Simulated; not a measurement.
## Single-point calculation of C

System: C (Fm-3m, 6 atoms in the cell).
Method: DFT, PBE, PAW with the program's default frozen-core files, scalar-relativistic, no spin polarisation.

It belongs to a series of runs on one base structure; here: bulk in the slab's orientation, PAW files. Figures and captions count atoms from 1; the log counts them from 0 in places.

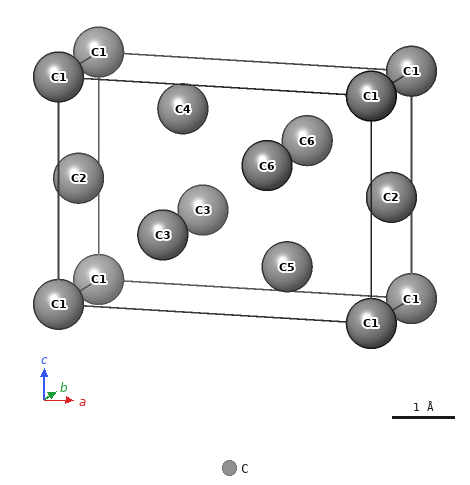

**Figure 1.** The structure (ball-and-stick view of the cell of the calculation, seen slightly off an axis; atoms are numbered from 1 in the order of the input). An atom can appear more than once, as a periodic image.

Input file:
```yaml
crystal:
  lattice:
    - [-3.083234883, 3.083234883, 3.083234883]
    - [0.0, -1.5416174415, 1.5416174415]
    - [3.083234883, 1.5416174415, 1.5416174415]
  atoms:
    - { symbol: C, position: [0.0, 0.0, 0.0] }
    - { symbol: C, position: [0.0, 0.5, 0.5] }
    - { symbol: C, position: [0.333333333, 0.0, 0.333333333] }
    - { symbol: C, position: [0.333333333, 0.5, 0.833333333] }
    - { symbol: C, position: [0.666666667, 0.5, 0.166666667] }
    - { symbol: C, position: [0.666666667, 0.0, 0.666666667] }
kpoints:
  mp_grid: { grid: [7, 17, 10] }
scf:
  occupations: { method: fermi_dirac, width: 0.05 }
hamiltonian:
  xc: pbe
  pseudopotentials: { kind: paw }
output:
  forces: true
  stress: true
  eigenvalues: true
```

Launched with:
```bash
dft run input.yaml --threads 1 --pin off --max-ram 3584MiB --backend cpu --events-out ev --progress --plain --runs-dir out
```

What the program printed:
```
Engine: dft, aarch64-unknown-linux-gnu
Pseudopotentials: kind: paw
Pseudopotential: C, paw, valence charge 4, recommended cutoff 420 eV (normal), C.paw
Functional definition: PBE
  parameter kappa = 0.804
  parameter beta = 0.06672455060314922
  exchange = pbe_x(kappa = kappa, mu = beta*pi^2/3)
  correlation = pbe_c(beta = beta)
Crystal: 6 atoms, lattice volume = 43.965 Å³
Basis set: ecut = 420 eV, 867 PW (Γ), exchange–correlation on 72×30×54 points (8 copies of the dense FFT grid, shifted against one another)
Bands: 18, of which v1, the nominal top of the filled ones, is band 12 counted from 1 (11 counted from 0)
Symmetry: 24 space group operations
Space group: Fm-3m (ITA 225), of the structure as read, at distance tolerance 3.5e-5 Å
k-points: 324 of 1190
Non-local potential: C, projectors of the file, l = 0: 2, l = 1: 2, l = 2: 1
PAW form: soft (Blöchl's): semilocal exchange-correlation on the pseudo side does not see the compensation charge
PAW one-centre angular grid: C, 110 points (default); XC on 64 Gauss nodes
Initial density: superposition of atomic densities (neutral atoms: chi_scale 0, normalization atom), corrected by the library's trained network
Initial wavefunctions: pseudopotential atomic-orbital guess
Functional: x = pbe(κ = 0.804, μ = 0.2195149727645171), c = pbe(β = 0.06672455060314922)
SCF iter   1: F=—  HF=-1478.217551 eV  |F-HF|=—  |Δ(HF+E_count)|=         —  Δρ=2.24e-3  dr2=3.94e-4  ethr=1.77e-3  ⟨swp⟩=5.1  Hψ=57221  notcnv=0  defer=129
automatic band count: the SCF goes on with 24 bands, as 18 were too few: the levels above may hold too much charge
preconditioner: auto → Kerker (q_TF=auto, 2.466 Å⁻¹)  [metal: Δε(μ)=0.002 eV  Ē_g=11.002 eV  σ=0.050 eV  W_gap=0.01  n_scr=10 (ndim 8)  ℏωp=27.4 eV  f_vac=0.000  D(μ)=2.48/eV (n_scr^D=20)]
SCF iter   2: F=—  HF=-1478.217618 eV  |F-HF|=—  |Δ(HF+E_count)|=   6.73e-5  Δρ=1.28e-3  dr2=1.54e-4  ethr=1.64e-6  ⟨swp⟩=2.1  Hψ=13511  notcnv=0  defer=255
SCF iter   3: F=—  HF=-1478.218075 eV  |F-HF|=—  |Δ(HF+E_count)|=   4.57e-4  Δρ=8.55e-5  dr2=1.64e-6  ethr=6.41e-7  ⟨swp⟩=2.2  Hψ=10397  notcnv=0  defer=255
SCF iter   4: F=—  HF=-1478.218116 eV  |F-HF|=—  |Δ(HF+E_count)|=   4.15e-5  Δρ=2.86e-5  dr2=2.12e-7  ethr=6.85e-9  ⟨swp⟩=1.0  Hψ=6428  notcnv=0  defer=255
iter 5 did not close the SCF: its close was put off for the readings that it lacked (scf_convergence_deferred on its scf_iter line)
SCF iter   5: F=-1478.218116 eV  HF=-1478.218116 eV  |F-HF|=3.11e-9  |Δ(HF+E_count)|=   1.10e-7  Δρ=3.47e-6  dr2=1.95e-9  ethr=8.85e-10  ⟨swp⟩=1.0  Hψ=6428  notcnv=0  defer=255
SCF iter   6: F=-1478.218116 eV  HF=-1478.218116 eV  |F-HF|=1.09e-11  |Δ(HF+E_count)|=   3.24e-9  Δρ=2.17e-7  dr2=5.79e-12  ethr=8.14e-12  ⟨swp⟩=3.8  Hψ=27747  notcnv=0
SCF 1 converged in 6 iterations: F = -1478.218116 eV  dr2 = 5.79e-12
  greatest PAW one-centre occupation: 0.760 electrons in one spin orbital (limit 2), on the C atom at site 5 (counted from 0), in its partial waves of l = 0
```

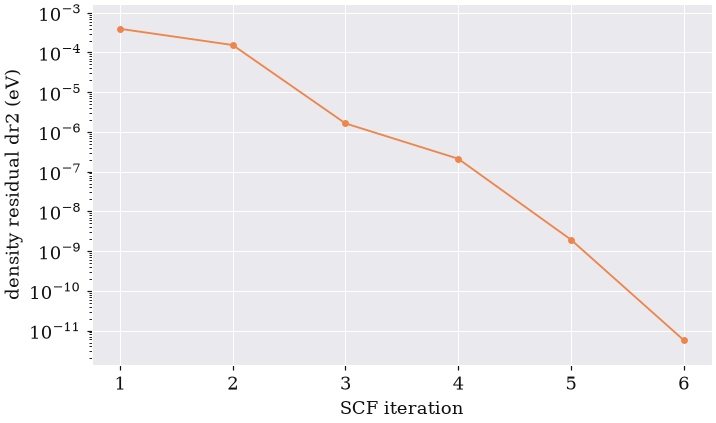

**Figure 2.** Convergence of the self-consistent field: density residual dr2 against the SCF iteration. The residual falls at every step.

```
SCF converged after 6 iterations
Free energy (F): -1478.218116 eV
Harris-Foulkes:  -1478.218116 eV  (|F-HF|=1.09e-11)
Internal energy: -1478.197942 eV  (E = F + TS)
E sigma→0 (E₀):  -1478.208029 eV
Entropy (-TS):   -0.020175 eV (-3.362 meV/atom)
Fermi energy:    10.361243 eV
--- Per-component energies (eV) ---
  E_band       = 77.177928
  E_kinetic    = 462.590922
  E_local      = -260.517207  (includes V_loc(G=0)·N_el)
  E_nonlocal   = 172.780770
  E_hartree    = 33.922805
  E_xc         = -276.525262
  E_vxc        = -341.735070  (∫ρ·V_xc dr)
  E_paw        = -582.640299  (= ΣΔE_a)
  E_vpaw       = -23.787099  (= ΣTr[D̂ρ^β])
  E_aug_tail   = 0.000005  (compensation charges beyond the density's cutoff)
  E_ewald      = -1027.809676
  E_smearing   = -0.020175  (= −TS)
  E_closure    = 0.000000  (closes the sum)
  Σ components = -1478.218116   (vs F -1478.218116, Δ=0.00e0)
--- Forces (eV/Å), atoms counted from 1 ---
  atom   1  C      0.00000000     0.00000000     0.00000000
  atom   2  C     -0.00000000    -0.00000000    -0.00000000
  atom   3  C      0.00000000    -0.00000000    -0.00000000
  atom   4  C      0.00000000    -0.00000000    -0.00000000
  atom   5  C     -0.00000000    -0.00000000    -0.00000000
  atom   6  C      0.00000000    -0.00000000     0.00000000
  max |Σ_I F_I| component: 6.20e-26 eV/Å
--- Stress (GPa, compression-positive) ---
        1.048509       1.534970       1.534970
        1.534970      -0.658704      -1.623910
        1.534970      -1.623910      -0.658704
  P = ⅓ Tr σ = -0.0896 GPa (-0.896 kbar)
--- Band table (eV; the first three rows and the last of 324) ---
  k-point 0: bands = ["-8.3678", "-3.9918", "-3.9918", "0.2250", "0.2250", "3.6198", "4.4184", "4.4184", "4.8132", "8.2399", "8.2399", "12.5892", "12.5893", "14.0690", "14.0690", "15.3331", "15.3331", "16.9346", "16.9346", "16.9348", "16.9348", "18.2853", "18.2854", "18.2856"]
  k-point 1: bands = ["-8.2794", "-3.9059", "-3.9059", "-1.3499", "1.7816", "2.6291", "3.0763", "5.8925", "6.0338", "8.3074", "8.3084", "12.4520", "12.6577", "13.1733", "14.9274", "15.3685", "15.4073", "16.3514", "16.5468", "16.9576", "17.1383", "18.0383", "18.1954", "18.2551"]
  k-point 2: bands = ["-8.0144", "-3.6487", "-3.6481", "-2.7920", "1.3251", "1.3369", "3.9897", "7.4389", "7.7598", "8.5057", "8.5148", "12.0997", "12.2785", "12.8611", "15.2417", "15.5078", "15.5895", "15.7135", "16.0177", "16.4734", "17.1475", "17.3278", "17.9396", "18.1655"]
  k-point 323: bands = ["-1.7197", "-1.1298", "-0.2445", "0.3332", "4.5512", "5.1534", "5.4821", "6.3282", "6.8207", "6.9678", "7.5641", "7.7602", "7.7898", "8.9673", "10.4824", "10.7210", "11.2270", "12.3217", "13.2954", "13.3024", "13.8877", "14.1806", "15.2328", "15.7425"]
```

Key numbers:

```csv
quantity,value
outcome,converged
space group (tolerance 0.01 Å),Fm-3m (225)
electrons treated,24
free energy,−1478.2181 eV
Fermi energy,10.361 eV
pressure,−0.09 GPa
largest force (length of the vector),under 0.001 eV/Å
hardware,"1 thread of Arm Neoverse V1, 24 GiB of memory available, shared host"
wall time,19 s
peak memory,0.54 GiB
```
